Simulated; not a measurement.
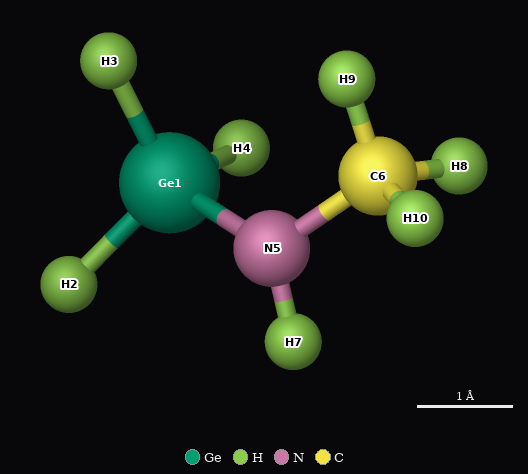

*The structure as given in the input (ball-and-stick view, seen at a tilt; atoms are numbered from 1 in the order of the input). Sticks mark near contacts.*

Single-point calculation of CH₇GeN (charge +1)

CH₇GeN (GeH3(NHMe)), charge +1, multiplicity 2, set up with UKS r2SCAN0-d3bjatm/def2-SVP.

The geometry comes from this level: PBE0-D4/def2-SVP.

### Input file
```yaml
crystal:
  periodic: [true, true, true]
  atoms:
    - {symbol: Ge, position_ang: [0.519895, 1.014313, 0.889564]}
    - {symbol: H, position_ang: [0.751057, 0.921802, 2.407531]}
    - {symbol: H, position_ang: [1.831014, 1.302805, 0.135057]}
    - {symbol: H, position_ang: [-0.475098, 2.168058, 0.593506]}
    - {symbol: N, position_ang: [-0.069988, -0.635410, 0.346639]}
    - {symbol: C, position_ang: [-0.400923, -0.870459, -1.039165]}
    - {symbol: H, position_ang: [-0.737572, -1.059236, 0.983435]}
    - {symbol: H, position_ang: [-1.328832, -0.375386, -1.394287]}
    - {symbol: H, position_ang: [0.418891, -0.515932, -1.686197]}
    - {symbol: H, position_ang: [-0.508444, -1.950534, -1.236084]}
basis:
  gaussian: {orbitals: def2-SVP}
total_charge: 1
magnetization: {spin_polarized: true, initial_magnetization: 1}
hamiltonian: {xc: {name: r2SCAN0}, dispersion: d3bjatm}
accuracy: high
output: {forces: true}
```

Machine: 4 threads of Arm Neoverse V1, 95 GiB of memory available, shared host.

Launched with:
```bash
dft run in.yaml --threads 4 --pin off --events-out ev --progress --plain --max-ram 3916MiB
```

### Output
```
Error: YAML parse error: error: line 2 column 3: crystal: missing field `lattice` (a structure is typed as `lattice` and `atoms`, a molecule's as `atoms` in Å alone, or read from a run's directory, `checkpoint`)
 --> <input>:2:3
  |
1 | crystal:
2 |   periodic: [true, true, true]
  |   ^ crystal: missing field `lattice` (a structure is typed as `lattice` and `atoms`, a molecule's as `atoms` in Å alone, or read from a run's directory, `checkpoint`)
3 |   atoms:
4 |     - {symbol: Ge, position_ang: [0.519895, 1.014313, 0.889564]}
  |
```

### Outcome

| quantity | value |
| --- | --- |
| outcome | refused by the program |

### Diagnosis

The input was spoiled on purpose: periodic. The program refused the input: “YAML parse error: error: line 2 column 3: crystal: missing field `lattice` (a structure is typed as `lattice` and `atoms`, a molecule's as `atoms` in Å alone, or read from a run's directory, `checkpoint`) --> <input>:2:3 | 1 | crystal: 2 | periodic: [true, true, true] | ^ crystal: missing field `lattice` (a structure …”

Run time: the run behind this (10 atoms in its input) lasted 0.05 s of wall time on 4 threads of Arm Neoverse V1. The machine was shared with other jobs. The program was a development build.
